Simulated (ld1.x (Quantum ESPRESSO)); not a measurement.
# Bi: generating and testing a PAW potential

Task: generate the file, and judge it by its errors in other configurations, its logarithmic derivatives, its ghosts and its cutoff.

Method: ld1.x (Quantum ESPRESSO) 7.5, PBE, scalar-relativistic.

**1. Starting point**

The settings as typed:

```
element                 : bismuth (Bi, Z = 83)
type                    : PAW
frozen core             : [Xe] 4f14
valence charge          : 15
reference configuration : 5d10 6s2 6p3
partial waves           : 6s (bound): rcut 1.45, rcutus 2.00 bohr; 6s channel at 0.1 Ry: rcut 1.45, rcutus 2.00 bohr; 6p (bound): rcut 1.75, rcutus 2.35 bohr; 6p channel at 0.95 Ry: rcut 1.75, rcutus 2.35 bohr; 5d (bound): rcut 1.45, rcutus 1.90 bohr; 5d channel at -0.5 Ry: rcut 1.45, rcutus 1.90 bohr
local potential         : all-electron potential smoothed inside 1.50 bohr (lloc = -1)
core correction         : not asked for
augmentation charge     : BESSEL, radius 1.05 bohr
```

**2. Generating the potential**

Contents of Bi.in:

```
 &input
   title='Bi', zed=83., rel=1, dft='PBE', iswitch=3,
   config='[Xe] 4f14 5d10 6s2 6p3',
   nld=3, rlderiv=2.55, eminld=-4.0, emaxld=5.0, deld=0.02
 /
 &inputp
   pseudotype=3, lpaw=.true., tm=.true., lloc=-1, rcloc=1.50,
   nlcc=.false.,
   which_augfun='BESSEL', rmatch_augfun=1.05,
   file_pseudopw='Bi.UPF', file_wfcaegen='ae.wfc', file_wfcncgen='nc.wfc', file_beta='beta', file_chi='chi', file_wfcusgen='us.wfc'
 /
6
6S  1  0   2.00   0.00  1.45  2.00  0.0
6S  1  0   0.00   0.10  1.45  2.00  0.0
6P  2  1   3.00   0.00  1.75  2.35  0.0
6P  2  1   0.00   0.95  1.75  2.35  0.0
5D  3  2  10.00   0.00  1.45  1.90  0.0
5D  3  2   0.00  -0.50  1.45  1.90  0.0
 &test
   configts(1)='5d10 6s2 6p3'
 /
```

Started as:

```bash
ld1.x < Bi.in > Bi.out
```

What the program wrote to Bi.out (without the banner and most projector matrices):

```text
     Program LD1 v.7.5
     --------------------------- All-electron run ----------------------------

     Bi
     scalar relativistic calculation

     atomic number is 83.00
     dft =PBE   lsd =0 sic =0 latt =0  beta=0.20 tr2=1.0E-14
     Exchange-correlation= PBE
                           (   1   4   3   4   0   0   0)
     mesh =1283 r(mesh) = 100.09897 a.u. xmin = -7.00 dx = 0.01250
     1 Ry =  13.60569312 eV, c = 137.03599908

     n l     nl                  e(Ry)          e(Ha)          e(eV)
     1 0     1S 1( 2.00)     -6665.5073     -3332.7537    -90688.8472
     2 0     2S 1( 2.00)     -1197.5885      -598.7943    -16294.0217
     2 1     2P 1( 6.00)     -1024.1629      -512.0815    -13934.4465
     3 0     3S 1( 2.00)      -289.0843      -144.5421     -3933.1922
     3 1     3P 1( 6.00)      -239.5522      -119.7761     -3259.2741
     4 0     4S 1( 2.00)       -66.3549       -33.1775      -902.8047
     4 1     4P 1( 6.00)       -50.1307       -25.0653      -682.0624
     3 2     3D 1(10.00)      -189.8837       -94.9419     -2583.5000
     5 0     5S 1( 2.00)       -11.5973        -5.7987      -157.7897
     5 1     5P 1( 6.00)        -7.0454        -3.5227       -95.8579
     4 2     4D 1(10.00)       -31.6089       -15.8044      -430.0605
     4 3     4F 1(14.00)       -11.2154        -5.6077      -152.5933
     5 2     5D 1(10.00)        -1.9905        -0.9953       -27.0822
     6 0     6S 1( 2.00)        -1.0640        -0.5320       -14.4766
     6 1     6P 1( 3.00)        -0.3359        -0.1680        -4.5707

     final scf error:  3.7E-15 reached in  29 iterations

     Etot =  -43061.551493 Ry,  -21530.775746 Ha, -585882.255012 eV

     Ekin =   48864.622193 Ry,   24432.311096 Ha,  664837.054127 eV
     Encl = -107661.855134 Ry,  -53830.927567 Ha,-1464814.162009 eV
     Eh   =   16524.784288 Ry,    8262.392144 Ha,  224831.143949 eV
     Exc  =    -789.102840 Ry,    -394.551420 Ha,  -10736.291080 eV

     normalization and overlap integrals

     s(1S/1S) =  1.000000  <r> =   0.0158  <r2> =    0.0003  r(max) =   0.0096
     s(2S/2S) =  1.000000  <r> =   0.0665  <r2> =    0.0052  r(max) =   0.0561
     s(2P/2P) =  1.000000  <r> =   0.0605  <r2> =    0.0045  r(max) =   0.0471
     s(3S/3S) =  1.000000  <r> =   0.1716  <r2> =    0.0337  r(max) =   0.1582
     s(3P/3P) =  1.000000  <r> =   0.1737  <r2> =    0.0350  r(max) =   0.1582
     s(4S/4S) =  1.000000  <r> =   0.3770  <r2> =    0.1603  r(max) =   0.3565
     s(4P/4P) =  1.000000  <r> =   0.4026  <r2> =    0.1841  r(max) =   0.3748
     s(3D/3D) =  1.000000  <r> =   0.1575  <r2> =    0.0290  r(max) =   0.1295
     s(5S/5S) =  1.000000  <r> =   0.8309  <r2> =    0.7730  r(max) =   0.7739
     s(5P/5P) =  1.000000  <r> =   0.9481  <r2> =    1.0130  r(max) =   0.8553
     s(4D/4D) =  1.000000  <r> =   0.4225  <r2> =    0.2059  r(max) =   0.3795
     s(4F/4F) =  1.000000  <r> =   0.4410  <r2> =    0.2322  r(max) =   0.3434
     s(5D/5D) =  1.000000  <r> =   1.2346  <r2> =    1.7660  r(max) =   1.0316
     s(6S/6S) =  1.000000  <r> =   2.1725  <r2> =    5.3476  r(max) =   1.8798
     s(6P/6P) =  1.000000  <r> =   3.0603  <r2> =   10.8777  r(max) =   2.4441

     ------------------------ End of All-electron run ------------------------

     --------------------- Generating PAW atomic setup --------------------

      Generating local potential from pseudized AE potential:
      Matching radius rcloc =   1.5000

      Local pseudo, rcloc= 1.501 Estimated cut-off energy=    11.21 Ry

      Computing core charge for PAW:

       r > 0.86 : true rho core
       r < 0.86 : rho core = a sin(br)/r    a=  31.57  b=   2.87

      Integrated core pseudo-charge :  14.89
      Wfc-us  6S rcutus= 1.976  Estimated cut-off energy=    11.66 Ry
      Wfc-us  6S rcutus= 1.976  Estimated cut-off energy=    13.55 Ry
      Wfc-us  6P rcutus= 2.354  Estimated cut-off energy=    13.37 Ry
      Wfc-us  6P rcutus= 2.354  Estimated cut-off energy=    15.64 Ry
      Wfc-us  5D rcutus= 1.880  Estimated cut-off energy=    34.11 Ry
      Wfc-us  5D rcutus= 1.880  Estimated cut-off energy=    54.75 Ry

     Required augmentation: BESSEL   radius:    1.050000
     Suggested rho cutoff for augmentation:  88.74 Ry

     Estimated PAW energy = -906.093311 Ryd

     The PAW screened D coefficients
     2.95396     2.52470     0.00000     0.00000     0.00000     0.00000
     2.52470     2.16213     0.00000     0.00000     0.00000     0.00000
     0.00000     0.00000     0.76995     0.86949     0.00000     0.00000
     0.00000     0.00000     0.86949     0.98932     0.00000     0.00000
     0.00000     0.00000     0.00000     0.00000    -1.01717    -0.14396
     0.00000     0.00000     0.00000     0.00000    -0.14396    -0.10976

     The PAW descreened D coefficients (US)
    -0.61013    -0.55169     0.00000     0.00000     0.00000     0.00000
    -0.55169    -0.49081     0.00000     0.00000     0.00000     0.00000
     0.00000     0.00000    -0.65459    -0.78803     0.00000     0.00000
     0.00000     0.00000    -0.78803    -0.93326     0.00000     0.00000
     0.00000     0.00000     0.00000     0.00000     7.65995     2.39170
     0.00000     0.00000     0.00000     0.00000     2.39170    -1.00602

     ------------------- End of pseudopotential generation -------------------

     [... the all-electron block is printed once more ...]


     Computing logarithmic derivative in   2.55341
     Computing logarithmic derivative in   2.55341
     Computing the partial wave expansion
     R is outside the sphere for l=    0 j= 0.00
     R is outside the sphere for l=    0 j= 0.00
     R is outside the sphere for l=    1 j= 0.00
     R is outside the sphere for l=    1 j= 0.00
     R is outside the sphere for l=    2 j= 0.00
     R is outside the sphere for l=    2 j= 0.00

     ---------------------- Testing the pseudopotential ----------------------

     Bi
     scalar relativistic calculation

     atomic number is 83.00   valence charge is 15.00
     dft = SLA  PW   PBX  PBC   lsd =0 sic =0 latt =0  beta=0.20 tr2=1.0E-14
     mesh =1283 r(mesh) = 100.09897 xmin = -7.00 dx = 0.01250

     n l     nl             e AE (Ry)        e PS (Ry)    De AE-PS (Ry)
     3 2     5D   1(10.00)       -1.99050       -1.99116        0.00066
     1 0     6S   1( 2.00)       -1.06401       -1.06393       -0.00008
     2 1     6P   1( 3.00)       -0.33594       -0.33586       -0.00008

     eps = 3.6E-16  iter = 19

     Etot =  -43061.551493 Ry,  -21530.775746 Ha, -585882.255012 eV
     Etotps =  -906.093171 Ry,    -453.046586 Ha,  -12328.025626 eV

     Ekin =     297.225622 Ry,     148.612811 Ha,    4043.960605 eV
     Encl =    -538.083760 Ry,    -269.041880 Ha,   -7321.002512 eV
     Ehrt =     123.875573 Ry,      61.937787 Ha,    1685.413033 eV
     Ecxc =    -789.110606 Ry,    -394.555303 Ha,  -10736.396751 eV

     ---------------------- End of pseudopotential test ----------------------
```

Wall time 1.7 s (1 thread of Neoverse-V1, shared host). (Generation and the later configuration tests together.)

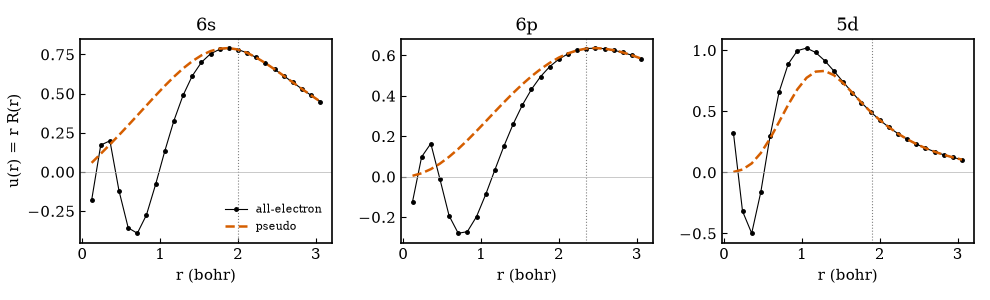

Bound waves of the atom and their pseudo partners (6s, 6p, 5d), with the matching radii dotted. The curves join 26 sampled radii, too few to resolve the innermost nodes.

**3. Testing the new file in other configurations**

Contents of Bi.test.in:

```
 &input
   title='Bi', zed=83., rel=1, dft='PBE', iswitch=2,
   config='[Xe] 4f14 5d10 6s2 6p3'
 /
 &test
   file_pseudo='Bi.UPF', nconf=8,
   configts(1)='5d10 6s2 6p3',
   configts(2)='5d10 6s2 6p2',
   configts(3)='5d10 6s2 6p1',
   configts(4)='5d10 6s2 6p0',
   configts(5)='5d9 6s2 6p4',
   configts(6)='5d10 6s2 6p2.5',
   configts(7)='5d10 6s2 6p3.3',
   configts(8)='5d10 6s0 6p5'
 /
```

Started as:

```bash
ld1.x < Bi.test.in > Bi.test.out
```

Bi.test.out, the pseudopotential blocks, each with the warnings that came before it, cut to the lines that bear on the results:

```text
     ---------------------- Testing the pseudopotential ----------------------

     Bi
     scalar relativistic calculation

     atomic number is 83.00   valence charge is 15.00
     dft =SLA  PW   PBX  PBC   lsd =0 sic =0 latt =0  beta=0.20 tr2=1.0E-14
     mesh =1283 r(mesh) = 100.09897 xmin = -7.00 dx = 0.01250

     n l     nl             e AE (Ry)        e PS (Ry)    De AE-PS (Ry)
     3 2     5D   1(10.00)       -1.99050       -1.99116        0.00066
     1 0     6S   1( 2.00)       -1.06401       -1.06393       -0.00008
     2 1     6P   1( 3.00)       -0.33594       -0.33586       -0.00008

     eps = 3.5E-16  iter = 19

     Etot =  -43061.551493 Ry,  -21530.775746 Ha, -585882.255013 eV
     Etotps =  -906.093171 Ry,    -453.046586 Ha,  -12328.025626 eV

     Ekin =     297.225622 Ry,     148.612811 Ha,    4043.960603 eV
     Encl =    -538.083760 Ry,    -269.041880 Ha,   -7321.002511 eV
     Ehrt =     123.875573 Ry,      61.937787 Ha,    1685.413033 eV
     Ecxc =    -789.110606 Ry,    -394.555303 Ha,  -10736.396751 eV

     ---------------------- End of pseudopotential test ----------------------

     Warning: n=2, l=1 expected 0 nodes, found 2
     ---------------------- Testing the pseudopotential ----------------------

     Bi
     [...]
     n l     nl             e AE (Ry)        e PS (Ry)    De AE-PS (Ry)
     3 2     5D   1(10.00)       -2.58649       -2.59126        0.00478
     1 0     6S   1( 2.00)       -1.62502       -1.62129       -0.00374
     2 1     6P   1( 2.00)       -0.84073       -0.83515       -0.00558  !

     eps = 4.0E-15  iter = 49

     Etot =  -43060.969920 Ry,  -21530.484960 Ha, -585874.342311 eV
     Etotps =  -905.512975 Ry,    -452.756487 Ha,  -12320.131654 eV
     dEtot_ae =       0.581573 Ry
     dEtot_ps =       0.580196 Ry,   Delta E=       0.001377 Ry

     [...]
     ---------------------- End of pseudopotential test ----------------------
```

6 tests gave no usable energy difference (5d10 6s2 6p1; 5d10 6s2 6p0; 5d9 6s2 6p4; 5d10 6s2 6p2.5; others); the test run stopped with "negative rho".

Energies count from the reference configuration 5d10 6s2 6p3; the error is all-electron less pseudo. A star marks tests that logged a warning.

| valence configuration | charge | ΔE all-electron (eV) | error AE − PS (meV) |
| --- | --- | --- | --- |
| 5d10 6s2 6p2 * | +1 | 7.913 | +19 |

**4. Logarithmic derivatives**

Taken from the files of the generation run. The phase is arctan(r·u′/u) with u = r·R, unwrapped, with energies in Ry. A pole is an energy at which the radial function vanishes at the test radius. The pseudo phase is shifted by a multiple of π to meet the all-electron one at the reference energy. Levels narrower than the energy grid can be missing from the poles. Left out: d, where the overlap operator is not positive , so their phases aren't trusted. The last column is the largest difference on the grid between −1 and +1 Ry.

```tsv
channel	radius (bohr)	reference (Ry)	poles AE	poles PS	window around the reference with phases within 0.05 rad (Ry)	largest difference near zero (rad)
s	2.55	-1.06	0.23	0.24	below 4.0	0.000
p	2.55	-0.34	2.08	-0.77, 2.08	above -0.8	3.140
```

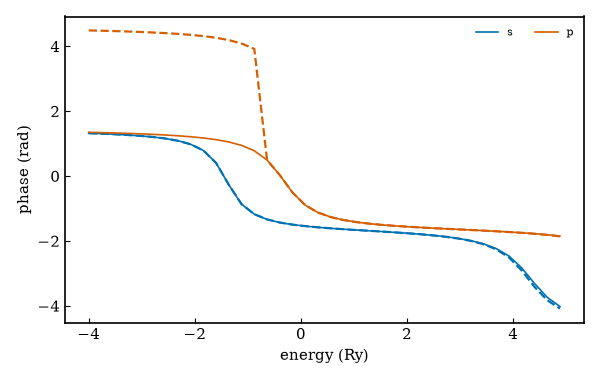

All-electron (solid) and pseudo (dashed) phases against energy.

**5. Cutoff and ghost test in a Bessel basis**

A separate test, outside the generator: the pseudo-atom's Hamiltonian at the reference potential is diagonalised in spherical Bessel functions j_l(qr) that vanish at 20 bohr, with q² up to the cutoff.

No cutoffs are read. The overlap operator is not positive in d (lowest eigenvalue -1.802), so the test is not defined there. Ghost test: ghost states, bound below the all-electron valence or empty levels of the same l: s at -132.5 eV, p at -10.4 eV (d not tested).

**6. Results**

| quantity | value |
| --- | --- |
| cutoffs | not determined |
| bound ghosts | s at -132.50 eV, p at -10.36 eV |
| largest test error (AE − PS) | +19 meV, for 5d10 6s2 6p2 (this test logged a warning) (6 tests unsolved) |
| largest phase difference near zero energy, channels read | 3.140 rad |
| lowest eigenvalue of the overlap (Bessel basis) | -1.802 (d) |

In words: It has a bound ghost (s, p), a state that the atom doesn't have, and that rules the file out. The overlap operator is not positive definite in d, so a plane-wave run would break down once the basis is large enough. The worst unpolarised test, 5d10 6s2 6p2, is off by 19 meV on 7.9 eV; by total energies transferability rates as good where solved. Atomic tests can pass in spite of a ghost, since they solve only for the levels asked. The test run broke off, so later configurations gave nothing; the verdict rests on few tests. No cutoffs are read. Near zero energy the largest phase difference among the channels read is 3.14 rad, in the p channel. A step near π is an extra or missing state, not a misfit of shape. The pseudo curves have a pole with no partner nearby in the atom's: p at -0.77 Ry.
